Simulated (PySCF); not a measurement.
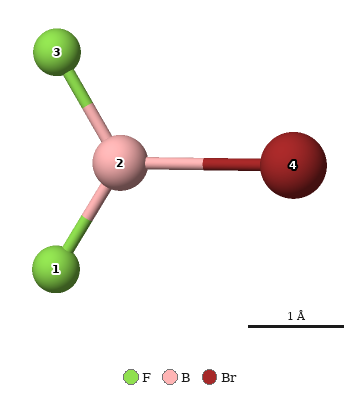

*The input geometry (ball-and-stick view, seen at a tilt; atoms are numbered from 1 in the order of the input).*

**BBrF$_{2}$ (charge +1): geometry relaxation**

The run: geometry relaxation of BBrF$_{2}$, charge +1, multiplicity 2. Method and program: HF/3-21G, UHF (PySCF 2.14.0).

The atoms were displaced at random from an optimised geometry. The geometry is that of the parent species in another charge or spin state. Figures and captions count atoms from 1; the log counts them from 0 in places.

### Input file (job.py)
```python
from pyscf import gto, scf, symm
from pyscf.hessian import thermo
from pyscf.geomopt.geometric_solver import kernel as optimise

mol = gto.Mole()
mol.atom = [
    ('F', (-0.251944, -1.384713, -0.069376)),
    ('B', (-0.114144, -0.058902, -0.014005)),
    ('F', (-1.227580, 0.684653, -0.158952)),
    ('Br', (1.564870, 0.757529, 0.254748)),
]
mol.charge = 1
mol.basis = '3-21g'
mol.verbose = 3
mol.max_memory = 1860
mol.spin = 1
mol.build()

mf = scf.UHF(mol)
mf.conv_tol = 1e-10
mf = mf.newton()
converged, mol_eq = optimise(mf, maxsteps=80)
print('converged:', converged)
print(mol_eq.tostring())

mf.reset(mol_eq)
mol = mol_eq
mf.kernel()
energy = mf.e_tot
print('E = %.10f Eh' % energy)
hess = mf.Hessian().kernel()
modes = thermo.harmonic_analysis(mol, hess)
thermo.dump_normal_mode(mol, modes)
symm.geom.TOLERANCE = 1e-3  # for the symmetry number
th = thermo.thermo(mf, modes['freq_au'], 298.15, 101325)
thermo.dump_thermo(mol, th)
```

Run as:
```bash
OMP_NUM_THREADS=1 python job.py
```

### Log
```
#|     Arguments passed to driver run_optimizer():      |#
customengine              <pyscf.geomopt.geometric_solver.PySCFEngine object>
maxiter                   80
----------------------------------------------------------
Custom engine selected.
Bonds will be generated from interatomic distances less than 1.20 times sum of covalent radii
12 internal coordinates being used (instead of 12 Cartesians)
Internal coordinate system (atoms numbered from 1):
Distance 1-2
Distance 2-3
Distance 2-4
Angle 1-2-4
Angle 3-2-4
Out-of-Plane 2-1-3-4
Translation-X 1-4
Translation-Y 1-4
Translation-Z 1-4
Rotation-A 1-4
Rotation-B 1-4
Rotation-C 1-4
<class 'geometric.internal.Distance'> : 3
<class 'geometric.internal.Angle'> : 2
<class 'geometric.internal.OutOfPlane'> : 1
<class 'geometric.internal.TranslationX'> : 1
<class 'geometric.internal.TranslationY'> : 1
<class 'geometric.internal.TranslationZ'> : 1
<class 'geometric.internal.RotationA'> : 1
<class 'geometric.internal.RotationB'> : 1
<class 'geometric.internal.RotationC'> : 1
> ===== Optimization Info: ====
> Job type: Energy minimization
> Maximum number of optimization cycles: 80
> Initial / maximum trust radius (Angstrom): 0.100 / 0.300
> Convergence Criteria:
> Will converge when all 5 criteria are reached:
>  |Delta-E| < 1.00e-06
>  RMS-Grad  < 3.00e-04
>  Max-Grad  < 4.50e-04
>  RMS-Disp  < 1.20e-03
>  Max-Disp  < 1.80e-03
> === End Optimization Info ===

Geometry optimization cycle 1
Cartesian coordinates (Angstrom)
 Atom        New coordinates             dX        dY        dZ
   F  -0.251944  -1.384713  -0.069376    0.000000  0.000000  0.000000
   B  -0.114144  -0.058902  -0.014005    0.000000  0.000000  0.000000
   F  -1.227580   0.684653  -0.158952    0.000000  0.000000  0.000000
  Br   1.564870   0.757529   0.254748    0.000000  0.000000  0.000000

WARN: Mole.unit (angstrom) is changed to Bohr

WARN: HOMO -0.44025253104998 >= LUMO -0.44025253104998

converged SCF energy = -2782.14866558111  <S^2> = 0.75189745  2S+1 = 2.0018966
--------------- SecondOrderUHF_Scanner gradients ---------------
         x                y                z
0 F    -0.0200441784    -0.0252816954    -0.0036453775
1 B     0.1066054449     0.0402304562     0.0168344307
2 F    -0.0408866307     0.0069836686    -0.0058741726
3 Br    -0.0456746358    -0.0219324295    -0.0073148805
----------------------------------------------
cycle 1: E = -2782.14866558  dE = -2782.15  norm(grad) = 0.136735
Step    0 : Gradient = 6.837e-02/1.152e-01 (rms/max) Energy = -2782.1486655811
Hessian Eigenvalues: 4.50000e-02 5.00000e-02 5.00000e-02 ... 2.50000e-01 5.57277e-01 5.85471e-01

Geometry optimization cycle 2
Cartesian coordinates (Angstrom)
 Atom        New coordinates             dX        dY        dZ
   F  -0.152278  -1.423283  -0.055394    0.099666 -0.038570  0.013982
   B  -0.243695  -0.117245  -0.035426   -0.129551 -0.058343 -0.021421
   F  -1.187511   0.784455  -0.150133    0.040069  0.099802  0.008819
  Br   1.554686   0.754641   0.253368   -0.010184 -0.002888 -0.001380
converged SCF energy = -2782.16281537825  <S^2> = 0.75224352  2S+1 = 2.0022423
--------------- SecondOrderUHF_Scanner gradients ---------------
         x                y                z
0 F     0.0125752069    -0.0132763868     0.0015668532
1 B     0.0162134426     0.0068073510     0.0024247062
2 F    -0.0019625893     0.0189638427     0.0002691685
3 Br    -0.0268260602    -0.0124948070    -0.0042607279
----------------------------------------------
cycle 2: E = -2782.16281538  dE = -0.0141498  norm(grad) = 0.0436968
Step    1 : Displace = 1.049e-01/1.437e-01 (rms/max) Trust = 1.000e-01 (=) Grad = 2.185e-02/2.990e-02 (rms/max) E (change) = -2782.1628153782 (-1.415e-02) Quality = 0.883
Hessian Eigenvalues: 4.50004e-02 5.00000e-02 5.00000e-02 ... 4.58633e-01 5.25889e-01 5.79406e-01

Geometry optimization cycle 3
Cartesian coordinates (Angstrom)
 Atom        New coordinates             dX        dY        dZ
   F  -0.223374  -1.404025  -0.065549   -0.071096  0.019258 -0.010155
   B  -0.247514  -0.116180  -0.035482   -0.003820  0.001065 -0.000056
   F  -1.219259   0.714799  -0.156816   -0.031748 -0.069655 -0.006683
  Br   1.661349   0.803973   0.270262    0.106664  0.049332  0.016894
converged SCF energy = -2782.16771479513  <S^2> = 0.75302239  2S+1 = 2.0030201
--------------- SecondOrderUHF_Scanner gradients ---------------
         x                y                z
0 F    -0.0040317812     0.0098907147    -0.0003251780
1 B    -0.0019651600     0.0040801873    -0.0002066565
2 F     0.0093730454    -0.0126030283     0.0010607510
3 Br    -0.0033761042    -0.0013678737    -0.0005289166
----------------------------------------------
cycle 3: E = -2782.1677148  dE = -0.00489942  norm(grad) = 0.0199024
Step    2 : Displace = 7.991e-02/1.187e-01 (rms/max) Trust = 1.414e-01 (+) Grad = 9.951e-03/1.574e-02 (rms/max) E (change) = -2782.1677147951 (-4.899e-03) Quality = 0.863
Hessian Eigenvalues: 4.49999e-02 5.00000e-02 5.00000e-02 ... 4.72288e-01 5.73707e-01 6.74894e-01

Geometry optimization cycle 4
Cartesian coordinates (Angstrom)
 Atom        New coordinates             dX        dY        dZ
   F  -0.212351  -1.415368  -0.064347    0.011024 -0.011343  0.001202
   B  -0.257515  -0.121348  -0.036748   -0.010001 -0.005168 -0.001266
   F  -1.226651   0.730627  -0.157614   -0.007392  0.015828 -0.000799
  Br   1.667719   0.804656   0.271125    0.006370  0.000683  0.000863
converged SCF energy = -2782.16818534284  <S^2> = 0.75316534  2S+1 = 2.0031628
--------------- SecondOrderUHF_Scanner gradients ---------------
         x                y                z
0 F    -0.0010102195    -0.0006872679    -0.0001885961
1 B     0.0046705741     0.0011157517     0.0007711633
2 F    -0.0018802506     0.0003756230    -0.0002892454
3 Br    -0.0017801040    -0.0008041068    -0.0002933218
----------------------------------------------
cycle 4: E = -2782.16818534  dE = -0.000470548  norm(grad) = 0.00573095
Step    3 : Displace = 1.349e-02/1.750e-02 (rms/max) Trust = 2.000e-01 (+) Grad = 2.865e-03/4.864e-03 (rms/max) E (change) = -2782.1681853428 (-4.705e-04) Quality = 1.099
Hessian Eigenvalues: 4.50047e-02 5.00000e-02 5.00000e-02 ... 4.57079e-01 5.77333e-01 7.53286e-01

Geometry optimization cycle 5
Cartesian coordinates (Angstrom)
 Atom        New coordinates             dX        dY        dZ
   F  -0.209055  -1.417490  -0.063764    0.003296 -0.002122  0.000583
   B  -0.265901  -0.124790  -0.038489   -0.008386 -0.003442 -0.001741
   F  -1.226988   0.734144  -0.157422   -0.000337  0.003516  0.000193
  Br   1.673145   0.806704   0.272090    0.005427  0.002047  0.000965
converged SCF energy = -2782.16825368647  <S^2> = 0.75325846  2S+1 = 2.0032558
--------------- SecondOrderUHF_Scanner gradients ---------------
         x                y                z
0 F    -0.0000350281    -0.0005772293    -0.0000033753
1 B     0.0015241658     0.0004204853     0.0001941277
2 F    -0.0006675698     0.0005394880    -0.0000673122
3 Br    -0.0008215679    -0.0003827440    -0.0001234403
----------------------------------------------
cycle 5: E = -2782.16825369  dE = -6.83436e-05  norm(grad) = 0.00210949
Step    4 : Displace = 6.083e-03/9.230e-03 (rms/max) Trust = 2.828e-01 (+) Grad = 1.055e-03/1.593e-03 (rms/max) E (change) = -2782.1682536865 (-6.834e-05) Quality = 1.293
Hessian Eigenvalues: 4.50168e-02 5.00000e-02 5.00000e-02 ... 4.78335e-01 5.78057e-01 7.49911e-01

Geometry optimization cycle 6
Cartesian coordinates (Angstrom)
 Atom        New coordinates             dX        dY        dZ
   F  -0.209018  -1.418036  -0.063950    0.000037 -0.000546 -0.000186
   B  -0.269596  -0.126294  -0.038593   -0.003695 -0.001504 -0.000104
   F  -1.227792   0.734329  -0.157708   -0.000805  0.000185 -0.000287
  Br   1.677608   0.808568   0.272666    0.004463  0.001865  0.000577
converged SCF energy = -2782.16826357314  <S^2> = 0.75332221  2S+1 = 2.0033195
--------------- SecondOrderUHF_Scanner gradients ---------------
         x                y                z
0 F     0.0000614300    -0.0000454133    -0.0000192112
1 B     0.0000780306     0.0000002120     0.0000781986
2 F    -0.0000429418     0.0001005263    -0.0000307904
3 Br    -0.0000965188    -0.0000553250    -0.0000281970
----------------------------------------------
cycle 6: E = -2782.16826357  dE = -9.88668e-06  norm(grad) = 0.000210899
Step    5 : Displace = 3.192e-03/4.870e-03 (rms/max) Trust = 3.000e-01 (+) Grad = 1.054e-04/1.148e-04 (rms/max) E (change) = -2782.1682635731 (-9.887e-06) Quality = 1.072
Hessian Eigenvalues: 4.48457e-02 5.00000e-02 5.00000e-02 ... 4.85367e-01 5.77970e-01 7.37605e-01

Geometry optimization cycle 7
Cartesian coordinates (Angstrom)
 Atom        New coordinates             dX        dY        dZ
   F  -0.209307  -1.418088  -0.063789   -0.000289 -0.000052  0.000161
   B  -0.269720  -0.126382  -0.039171   -0.000124 -0.000087 -0.000578
   F  -1.227953   0.734148  -0.157536   -0.000161 -0.000181  0.000172
  Br   1.678182   0.808888   0.272911    0.000574  0.000320  0.000244
converged SCF energy = -2782.1682636968  <S^2> = 0.75332933  2S+1 = 2.0033266
--------------- SecondOrderUHF_Scanner gradients ---------------
         x                y                z
0 F     0.0000080834    -0.0000071791     0.0000248196
1 B    -0.0000035298     0.0000105351    -0.0000587365
2 F    -0.0000024719     0.0000024755     0.0000235037
3 Br    -0.0000020818    -0.0000058314     0.0000104132
----------------------------------------------
cycle 7: E = -2782.1682637  dE = -1.23658e-07  norm(grad) = 7.08361e-05
```

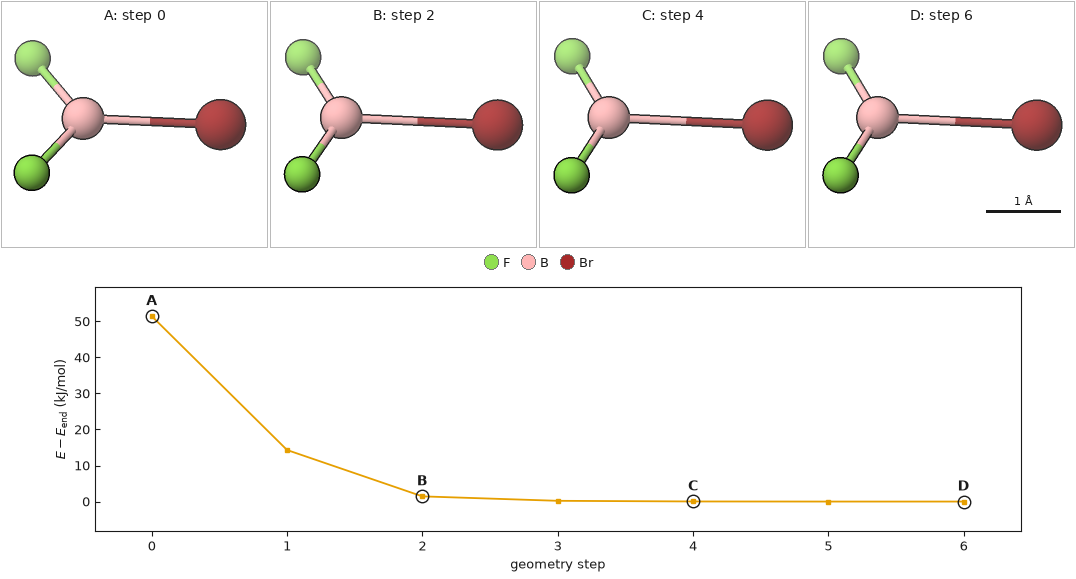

*Frames of the relaxation (ball-and-stick view, seen at a tilt) above the curves, on which the letters mark them (steps are counted from 0).*

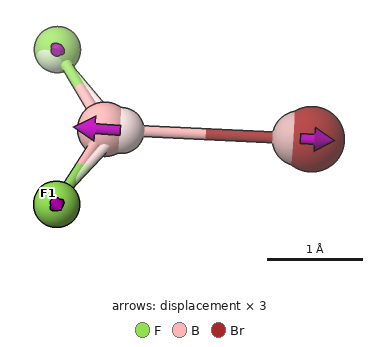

*Start (faint) and end (solid) with the displacements as pink arrows, magnified 3 times (ball-and-stick view, seen at a tilt). The two geometries are laid on each other by the best rigid fit.*

After 6 geometry steps the energy has fallen by 51.5 kJ/mol. The largest force component goes from 5.5 to 0.003 eV/Å. The atom that moves furthest after the best rigid fit is B2 (0.17 Å). By element the largest moves are B 0.17 Å, Br 0.13 Å, F 0.05 Å. Among the contacts that change: B2–Br4 1.886 → 2.183 Å, B2–F3 1.347 → 1.293 Å, F1–B2 1.334 → 1.293 Å. Among the angles that change: F1–B2–F3 117.3° → 134.2°, F1–B2–Br4 121.9° → 112.9°, F3–B2–Br4 120.8° → 112.9°. (Atoms are counted from 1 in the order of the input.)

```
Step    6 : Displace = 5.115e-04/6.926e-04 (rms/max) Trust = 3.000e-01 (=) Grad = 3.542e-05/5.978e-05 (rms/max) E (change) = -2782.1682636968 (-1.237e-07) Quality = 0.770
Hessian Eigenvalues: 4.48457e-02 5.00000e-02 5.00000e-02 ... 4.85367e-01 5.77970e-01 7.37605e-01
Converged! =D

converged: True
F          -0.20930734       -1.41808755       -0.06378878
B          -0.26971994       -0.12638171       -0.03917121
F          -1.22795314        0.73414794       -0.15753590
Br          1.67818242        0.80888831        0.27291089

WARN: HOMO -0.431050127537194 >= LUMO -0.431050127537194

converged SCF energy = -2782.1682636968  <S^2> = 0.75332951  2S+1 = 2.0033267
E = -2782.1682636968 Eh
Mode                                 0                   1                   2
Irrep
Freq [cm^-1]                      215.1021            238.9479            502.1571
Reduced mass [au]                  18.6768             23.7693             14.2977
Force const [Dyne/A]                0.5091              0.7996              2.1242
Char temp [K]                     309.4840            343.7929            722.4923
Normal mode                   x     y     z       x     y     z       x     y     z
       0   F                -0.11 -0.10 -0.02   -0.11 -0.04 -0.02   -0.09  0.08 -0.01
       1   B                 0.04 -0.09  0.00   -0.09 -0.04 -0.01    0.18  0.09  0.03
       2   F                 0.14  0.02  0.02   -0.10 -0.06 -0.02    0.00 -0.12 -0.00
       3  Br                -0.01  0.03 -0.00    0.06  0.03  0.01   -0.00 -0.00 -0.00
Mode                                 3                   4                   5
Irrep
Freq [cm^-1]                      507.2865           1175.5316           1867.0801
Reduced mass [au]                  11.6406             14.8800             12.1228
Force const [Dyne/A]                1.7649             12.1150             24.8988
Char temp [K]                     729.8723           1691.3282           2686.3125
Normal mode                   x     y     z       x     y     z       x     y     z
       0   F                 0.01  0.00 -0.06   -0.00  0.13  0.00   -0.00  0.08  0.00
       1   B                -0.04 -0.01  0.28   -0.16 -0.08 -0.03    0.11 -0.24  0.01
       2   F                 0.01  0.00 -0.06    0.10 -0.08  0.01   -0.06  0.05 -0.01
       3  Br                 0.00  0.00 -0.01   -0.00 -0.00 -0.00    0.00 -0.00  0.00
temperature 298.1500 [K]
pressure 101325.00 [Pa]
Rotational constants [GHz] 9.36899 2.48934 1.96677
Symmetry number 1
Zero-point energy (ZPE) 0.01027 [Eh]   26952.495 [J/mol]
                           tot       elec      trans        rot        vib
Entropy [J/mol/K]       306.903      5.763    169.328    110.257     21.555
Cv [J/mol/K]             51.383      0.000     12.472     12.472     26.439
Cp [J/mol/K]             59.697      0.000     20.786     12.472     26.439
Internal energy [J/mol]                      3718.434   3718.434  30891.885
Internal energy [Eh]   -2782.15367  -2782.16826
Enthalpy [J/mol]                             6197.391   3718.434  30891.885
Enthalpy [Eh]          -2782.15272
Gibbs free energy [J/mol]                  -44287.724 -29154.801  24465.329
Gibbs free energy [Eh] -2782.18757
```

### Trajectory as extended XYZ (Å, eV, eV/Å), 7 frames, from step=0 to step=6
```
4
Properties=species:S:1:pos:R:3:forces:R:3 step=0 energy=-75706.12193
F    -0.2519   -1.3847   -0.0694    1.0307   1.3000   0.1875
B    -0.1141   -0.0589   -0.0140   -5.4819  -2.0687  -0.8657
F    -1.2276    0.6847   -0.1590    2.1025  -0.3591   0.3021
Br    1.5649    0.7575    0.2547    2.3487   1.1278   0.3761
4
Properties=species:S:1:pos:R:3:forces:R:3 step=1 energy=-75706.50697
F    -0.1523   -1.4233   -0.0554   -0.6466   0.6827  -0.0806
B    -0.2437   -0.1172   -0.0354   -0.8337  -0.3500  -0.1247
F    -1.1875    0.7845   -0.1501    0.1009  -0.9752  -0.0138
Br    1.5547    0.7546    0.2534    1.3795   0.6425   0.2191
4
Properties=species:S:1:pos:R:3:forces:R:3 step=2 energy=-75706.64029
F    -0.2234   -1.4040   -0.0655    0.2073  -0.5086   0.0167
B    -0.2475   -0.1162   -0.0355    0.1011  -0.2098   0.0106
F    -1.2193    0.7148   -0.1568   -0.4820   0.6481  -0.0545
Br    1.6613    0.8040    0.2703    0.1736   0.0703   0.0272
4
Properties=species:S:1:pos:R:3:forces:R:3 step=3 energy=-75706.65309
F    -0.2124   -1.4154   -0.0643    0.0519   0.0353   0.0097
B    -0.2575   -0.1213   -0.0367   -0.2402  -0.0574  -0.0397
F    -1.2267    0.7306   -0.1576    0.0967  -0.0193   0.0149
Br    1.6677    0.8047    0.2711    0.0915   0.0413   0.0151
4
Properties=species:S:1:pos:R:3:forces:R:3 step=4 energy=-75706.65495
F    -0.2091   -1.4175   -0.0638    0.0018   0.0297   0.0002
B    -0.2659   -0.1248   -0.0385   -0.0784  -0.0216  -0.0100
F    -1.2270    0.7341   -0.1574    0.0343  -0.0277   0.0035
Br    1.6731    0.8067    0.2721    0.0422   0.0197   0.0063
4
Properties=species:S:1:pos:R:3:forces:R:3 step=5 energy=-75706.65522
F    -0.2090   -1.4180   -0.0640   -0.0032   0.0023   0.0010
B    -0.2696   -0.1263   -0.0386   -0.0040   0.0000  -0.0040
F    -1.2278    0.7343   -0.1577    0.0022  -0.0052   0.0016
Br    1.6776    0.8086    0.2727    0.0050   0.0028   0.0014
4
Properties=species:S:1:pos:R:3:forces:R:3 step=6 energy=-75706.65522
F    -0.2093   -1.4181   -0.0638   -0.0004   0.0004  -0.0013
B    -0.2697   -0.1264   -0.0392    0.0002  -0.0005   0.0030
F    -1.2280    0.7341   -0.1575    0.0001  -0.0001  -0.0012
Br    1.6782    0.8089    0.2729    0.0001   0.0003  -0.0005
```

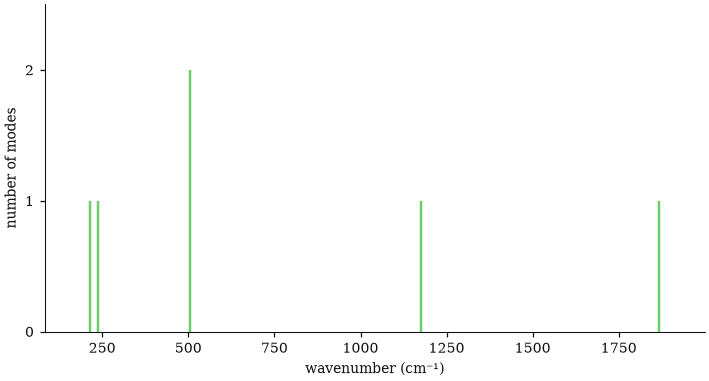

*Harmonic vibrational wavenumbers from the force constants; neighbouring modes closer than 8 cm⁻¹ are counted in one stick.*

6 modes from 215 to 1867 cm⁻¹, none imaginary.

### Summary

```csv
quantity,value
outcome,converged
total energy,−2782.168264 hartree
basis functions,49
⟨S²⟩,0.753
zero-point energy,0.010266 hartree
"wavenumbers, lowest and highest",215 and 1867 cm⁻¹
hardware,"1 thread of Arm Neoverse V1, 24 GiB of memory available, shared host"
wall time,13 s
peak memory,0.14 GiB
```

### Notes

The record of the run, not the program, notes: dipole of an ion depends on the origin; symmetry number missed.
